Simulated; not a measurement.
## Electronic structure of CH9N3Si2 in real space

Input file:

```
crystal:
  periodic: [false, false, false]
  atoms:
    - { symbol: C, position_ang: [0.0173, -1.9242, -1.3179] }
    - { symbol: "N", position_ang: [-0.1437, -1.5445, -0.0919] }
    - { symbol: Si, position_ang: [0.0873, 0.1109, 0.2904] }
    - { symbol: "N", position_ang: [0.2942, -0.0522, 1.9737] }
    - { symbol: "N", position_ang: [1.7769, 0.2626, 0.04] }
    - { symbol: Si, position_ang: [-1.3022, 1.734, -0.5395] }
    - { symbol: H, position_ang: [-0.1673, -2.9304, -1.6092] }
    - { symbol: H, position_ang: [0.2628, -1.1763, -2.1663] }
    - { symbol: H, position_ang: [-0.7247, -0.0968, 2.3841] }
    - { symbol: H, position_ang: [0.5736, -1.0082, 2.1373] }
    - { symbol: H, position_ang: [2.1757, -0.6231, 0.3346] }
    - { symbol: H, position_ang: [2.1221, 0.9192, 0.7939] }
    - { symbol: H, position_ang: [-1.3785, 1.6984, -2.0442] }
    - { symbol: H, position_ang: [-2.7204, 1.5058, -0.0389] }
    - { symbol: H, position_ang: [-0.8948, 3.074, -0.1169] }
basis:
  gaussian: { orbitals: "6-31G" }
hamiltonian:
  xc: pbe
  dispersion: d4
relax:
  f_tol: 0.015
  max_steps: 40
output:
  orbitals: {}
```

Command:

```sh
dft run input.yaml --threads 1 --pin off --max-ram 2048MiB --backend cpu --events-out ev --progress --plain --runs-dir out
```

The fields are those of the run's last geometry, not of the input's.

Method: RKS PBE-D4/6-31G.

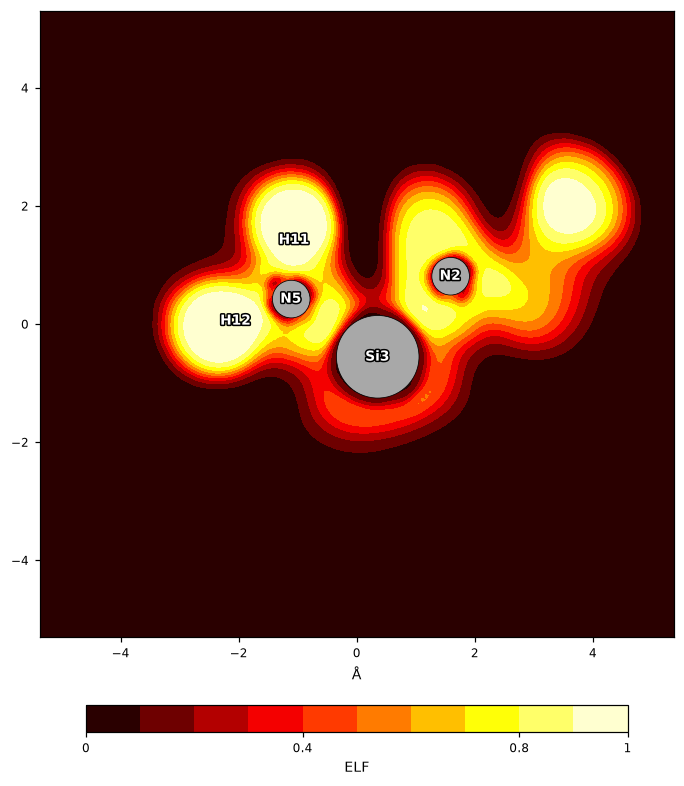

Figure 1. Electron localisation function on the plane of atoms N2, Si3 and N5. Grey discs cover the atomic cores.

### Read the bonding off the picture.

Atoms in the plane: N, Si and H.
Si–N (1.76 Å): the ELF peaks at about 0.90 between the atoms; a shared but strongly polarised pair.
N–H (1.01 Å): the ELF climbs to about 1 towards the hydrogen, as it does in any bond to H: an ordinary covalent bond to hydrogen.
Si–N (1.84 Å): the ELF peaks at about 0.90 between the atoms, as expected for a polar covalent bond.
The ELF also peaks beside N2, away from the bonds: lone-pair regions.

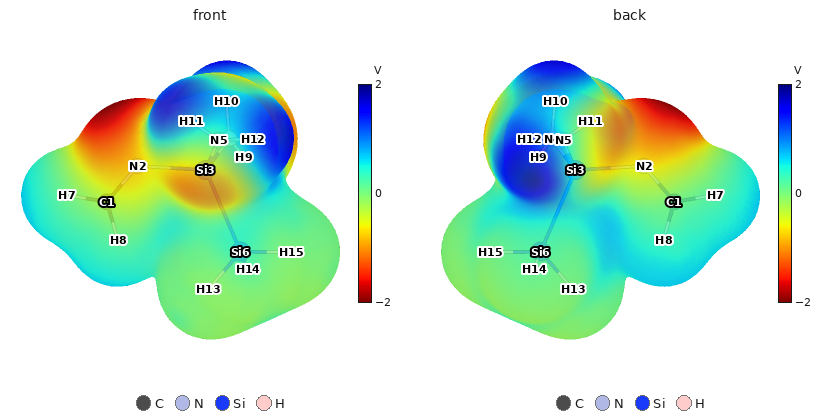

Figure 2. The electrostatic potential painted on the density surface at 0.002 e/bohr³, seen from the front and from behind; the colour scale runs from red (negative) to blue (positive).

### Describe the electrostatic potential map.

The most negative region (about −1.9 V) lies over N2, the most positive (about +1.7 V) over H9 and H12. N2 is a likely acceptor of a hydrogen bond.

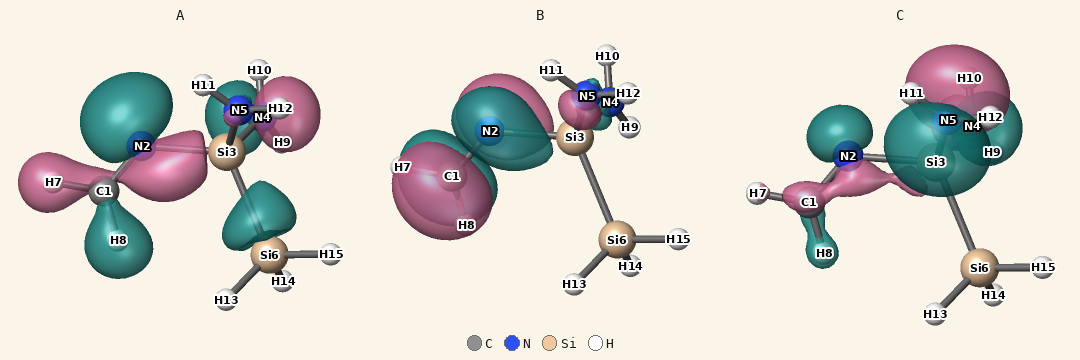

Figure 3. Three frontier orbitals at ±0.1 Å⁻³ᐟ² (teal and pink are the two phases), in no order.

### Which picture is the HOMO−1, the HOMO and the LUMO?

C is the HOMO−1 (−5.28 eV). It lies mainly on N5 (about 60 %), N4 (about 10 %) and N2 (about 5 %). A is the HOMO (−4.93 eV). By Hirshfeld shares it lies mainly on N2 (about 50 %), N4 (about 15 %), C1 (about 10 %), Si3 (about 10 %) and Si6 (about 5 %). B is the LUMO (−1.47 eV). By Hirshfeld shares it lies mainly on C1 (about 45 %) and N2 (about 35 %); π-antibonding (π*) across C1–N2.

### What is the HOMO–LUMO gap?

3.46 eV between the orbital energies.

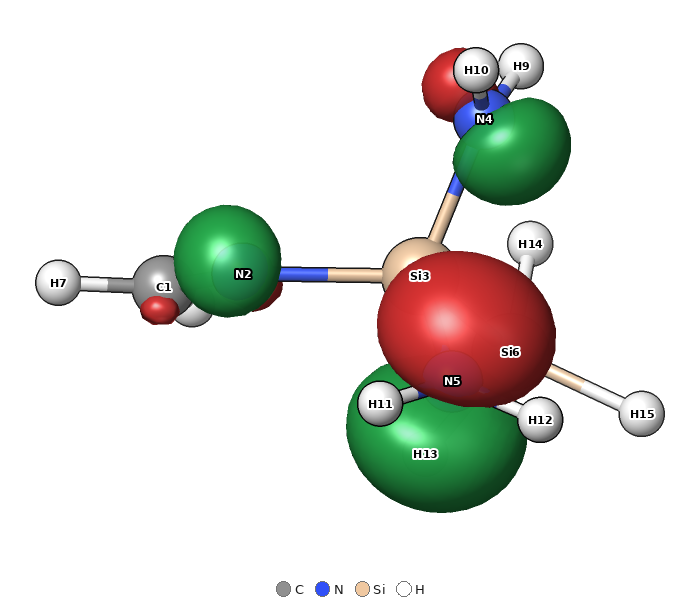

Figure 4. The HOMO−1 at ±0.15 Å⁻³ᐟ² (green and red are the two phases), seen from one side.

### Where does this orbital lie, and at what energy?

It lies mainly on N5 (about 60 %), N4 (about 10 %) and N2 (about 5 %). Its energy is −5.28 eV.

The PBE-D4/6-31G relaxation behind this (15 atoms in its input) took 2.4 min of wall time on one thread of Arm Neoverse V2, with a peak memory of 0.15 GiB. The host was shared, so the time is rough. The program was a development build.
